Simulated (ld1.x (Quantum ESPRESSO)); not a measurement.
**Iodine: generating and testing an ultrasoft potential**

Task: generate the file, and judge it by its errors in other configurations, its logarithmic derivatives, its ghosts and its cutoff.

Method: ld1.x (Quantum ESPRESSO) 7.5, PBE, scalar-relativistic.

### 1 Settings

The settings as typed:

| Quantity | Value |
| --- | --- |
| element | iodine (I, Z = 53) |
| type | ultrasoft |
| frozen core | [Kr] |
| valence charge | 17 |
| reference configuration | 4d10 5s2 5p5 |
| partial waves | 5s (bound): rcut 1.40, rcutus 1.70 bohr; 5s channel at 1.1 Ry: rcut 1.40, rcutus 1.70 bohr; 5p (bound): rcut 1.40, rcutus 1.85 bohr; 5p channel at 1 Ry: rcut 1.40, rcutus 1.85 bohr; 4d (bound): rcut 0.90, rcutus 1.10 bohr; 4d channel at -2.8 Ry: rcut 0.90, rcutus 1.10 bohr; 4f channel at 0.05 Ry: rcut 1.25, rcutus 1.65 bohr |
| local potential | all-electron potential smoothed inside 1.60 bohr (lloc = -1) |
| core correction | not asked for |
| augmentation charge | built from norm-conserving waves at rcut, not smoothed further |

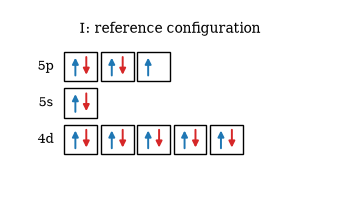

The outer shells as boxes. The arrows follow Hund's rule for the drawing; the calculation itself is spin-unpolarised.

The nodes and maxima of the atom's own shells, from an earlier all-electron run, set the scale for the radii.

All-electron outer shells of the reference configuration (PBE, scalar-relativistic, ld1.x):

```csv
shell,level (eV),outermost node (bohr),outermost maximum (bohr)
4s,-180.60,0.37,0.68
4p,-127.57,0.37,0.72
4d,-50.28,0.35,0.78
5s,-17.41,0.88,1.70
5p,-7.09,0.96,2.02
```

### 2 Generation

I.in

```
 &input
   title='I', zed=53., rel=1, dft='PBE', iswitch=3,
   config='[Kr] 4d10 4f-2 5s2 5p5',
   nld=4, rlderiv=2.00, eminld=-6.0, emaxld=5.0, deld=0.02
 /
 &inputp
   pseudotype=3, tm=.true., lloc=-1, rcloc=1.60,
   nlcc=.false.,
   file_pseudopw='I.UPF', file_wfcaegen='ae.wfc', file_wfcncgen='nc.wfc', file_beta='beta', file_chi='chi', file_wfcusgen='us.wfc'
 /
7
5S  1  0   2.00   0.00  1.40  1.70  0.0
5S  1  0   0.00   1.10  1.40  1.70  0.0
5P  2  1   5.00   0.00  1.40  1.85  0.0
5P  2  1   0.00   1.00  1.40  1.85  0.0
4D  3  2  10.00   0.00  0.90  1.10  0.0
4D  3  2   0.00  -2.80  0.90  1.10  0.0
4F  4  3  -2.00   0.05  1.25  1.65  0.0
 &test
   configts(1)='4d10 5s2 5p5'
 /
```

Run with:

```console
$ ld1.x < I.in > I.out
```

The output, I.out (without the banner and most projector matrices):

```text
     Program LD1 v.7.5

     !!!!!!!!!!!!!!!!!!! WARNING !!!!!!!!!!!!!!!!!!!!!!!
     Message from routine ld1_readin:
     US requires at least two energies per channel 4F
     !!!!!!!!!!!!!!!!!!!!!!!!!!!!!!!!!!!!!!!!!!!!!!!!!!!
     --------------------------- All-electron run ----------------------------

     I
     scalar relativistic calculation

     atomic number is 53.00
     dft =PBE   lsd =0 sic =0 latt =0  beta=0.20 tr2=1.0E-14
     Exchange-correlation= PBE
                           (   1   4   3   4   0   0   0)
     mesh =1247 r(mesh) =  99.95380 a.u. xmin = -7.00 dx = 0.01250
     1 Ry =  13.60569312 eV, c = 137.03599908

     n l     nl                  e(Ry)          e(Ha)          e(eV)
     1 0     1S 1( 2.00)     -2424.3583     -1212.1792    -32985.0753
     2 0     2S 1( 2.00)      -374.5694      -187.2847     -5096.2757
     2 1     2P 1( 6.00)      -336.1798      -168.0899     -4573.9590
     3 0     3S 1( 2.00)       -75.5998       -37.7999     -1028.5883
     3 1     3P 1( 6.00)       -63.1611       -31.5805      -859.3504
     4 0     4S 1( 2.00)       -13.2735        -6.6367      -180.5947
     4 1     4P 1( 6.00)        -9.3762        -4.6881      -127.5694
     3 2     3D 1(10.00)       -44.5378       -22.2689      -605.9680
     4 2     4D 1(10.00)        -3.6954        -1.8477       -50.2791
     5 0     5S 1( 2.00)        -1.2794        -0.6397       -17.4072
     5 1     5P 1( 5.00)        -0.5208        -0.2604        -7.0858

     final scf error:  6.9E-15 reached in  24 iterations

     Etot =  -14232.800439 Ry,   -7116.400219 Ha, -193647.115053 eV

     Ekin =   14939.887313 Ry,    7469.943657 Ha,  203267.522078 eV
     Encl =  -34438.631382 Ry,  -17219.315691 Ha, -468561.450163 eV
     Eh   =    5627.968328 Ry,    2813.984164 Ha,   76572.409982 eV
     Exc  =    -362.024698 Ry,    -181.012349 Ha,   -4925.596949 eV

     normalization and overlap integrals

     s(1S/1S) =  1.000000  <r> =   0.0272  <r2> =    0.0010  r(max) =   0.0175
     s(2S/2S) =  1.000000  <r> =   0.1172  <r2> =    0.0162  r(max) =   0.0995
     s(2P/2P) =  1.000000  <r> =   0.1025  <r2> =    0.0128  r(max) =   0.0794
     s(3S/3S) =  1.000000  <r> =   0.3141  <r2> =    0.1127  r(max) =   0.2843
     s(3P/3P) =  1.000000  <r> =   0.3121  <r2> =    0.1130  r(max) =   0.2807
     s(4S/4S) =  1.000000  <r> =   0.7400  <r2> =    0.6185  r(max) =   0.6820
     s(4P/4P) =  1.000000  <r> =   0.7920  <r2> =    0.7147  r(max) =   0.7169
     s(3D/3D) =  1.000000  <r> =   0.2886  <r2> =    0.0986  r(max) =   0.2327
     s(4D/4D) =  1.000000  <r> =   0.9213  <r2> =    0.9944  r(max) =   0.7825
     s(5S/5S) =  1.000000  <r> =   1.9657  <r2> =    4.3827  r(max) =   1.6984
     s(5P/5P) =  1.000000  <r> =   2.4752  <r2> =    7.0926  r(max) =   2.0233

     ------------------------ End of All-electron run ------------------------

     --------------------- Generating US pseudopotential ---------------------

      Generating local potential from pseudized AE potential:
      Matching radius rcloc =   1.6000

      Local pseudo, rcloc= 1.616 Estimated cut-off energy=     9.53 Ry

      Wfc   5S  rcut= 1.391  Using Troullier-Martins method
      Wfc-us  5S rcutus= 1.698  Estimated cut-off energy=    15.37 Ry

      Wfc   5S  rcut= 1.391  Using Troullier-Martins method
      Wfc-us  5S rcutus= 1.698  Estimated cut-off energy=    19.06 Ry

      Wfc   5P  rcut= 1.391  Using Troullier-Martins method
      Wfc-us  5P rcutus= 1.831  Estimated cut-off energy=    21.75 Ry

      Wfc   5P  rcut= 1.391  Using Troullier-Martins method
      Wfc-us  5P rcutus= 1.831  Estimated cut-off energy=    23.92 Ry

      Wfc   4D  rcut= 0.909  Using Troullier-Martins method
      Wfc-us  4D rcutus= 1.110  Estimated cut-off energy=    94.71 Ry

      Wfc   4D  rcut= 0.909  Using Troullier-Martins method
      Wfc-us  4D rcutus= 1.110  Estimated cut-off energy=    98.25 Ry

      Wfc   4F  rcut= 1.258  Using Troullier-Martins method
      Wfc-us  4F rcutus= 1.657  Estimated cut-off energy=    52.70 Ry

     ------------------- End of pseudopotential generation -------------------

     [... the all-electron block is printed once more ...]


     Computing logarithmic derivative in   2.01069
     Computing logarithmic derivative in   2.01069
     Computing the partial wave expansion
     R is outside the sphere for l=    0 j= 0.00
     R is outside the sphere for l=    0 j= 0.00
     R is outside the sphere for l=    1 j= 0.00
     R is outside the sphere for l=    1 j= 0.00
     R is outside the sphere for l=    2 j= 0.00
     R is outside the sphere for l=    2 j= 0.00
     R is outside the sphere for l=    3 j= 0.00

     ---------------------- Testing the pseudopotential ----------------------

     I
     scalar relativistic calculation

     atomic number is 53.00   valence charge is 17.00
     dft =PBE   lsd =0 sic =0 latt =0  beta=0.20 tr2=1.0E-14
     mesh =1247 r(mesh) =  99.95380 xmin = -7.00 dx = 0.01250

     n l     nl             e AE (Ry)        e PS (Ry)    De AE-PS (Ry)
     3 2     4D   1(10.00)       -3.69545       -3.69545        0.00000
     1 0     5S   1( 2.00)       -1.27940       -1.27941        0.00001
     2 1     5P   1( 5.00)       -0.52079       -0.52080        0.00000

     eps = 4.5E-15  iter =  4

     Etot =  -14232.800439 Ry,   -7116.400219 Ha, -193647.115053 eV
     Etotps =  -220.259252 Ry,    -110.129626 Ha,   -2996.779796 eV

     Ekin =     130.462553 Ry,      65.231276 Ha,    1775.033455 eV
     Encl =    -468.153433 Ry,    -234.076716 Ha,   -6369.551941 eV
     Ehrt =     184.742748 Ry,      92.371374 Ha,    2513.553134 eV
     Ecxc =     -21.899513 Ry,     -10.949757 Ha,    -297.958058 eV
     Epseu=     -45.411607 Ry,     -22.705803 Ha,    -617.856386 eV

     ---------------------- End of pseudopotential test ----------------------
```

Wall time 2.5 s (1 thread of Neoverse-N1, shared host). This counts the later configuration tests of the new file too.

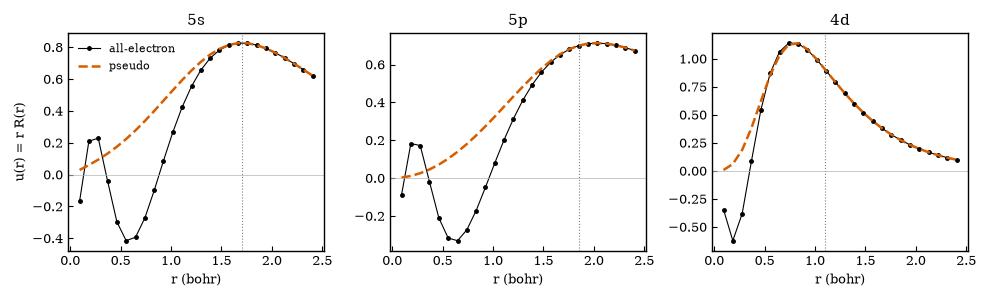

All-electron and pseudo partial waves (5s, 5p, 4d), with the matching radii dotted. The curves join 26 sampled radii, too few to resolve the innermost nodes.

[end of part 1 of 2]
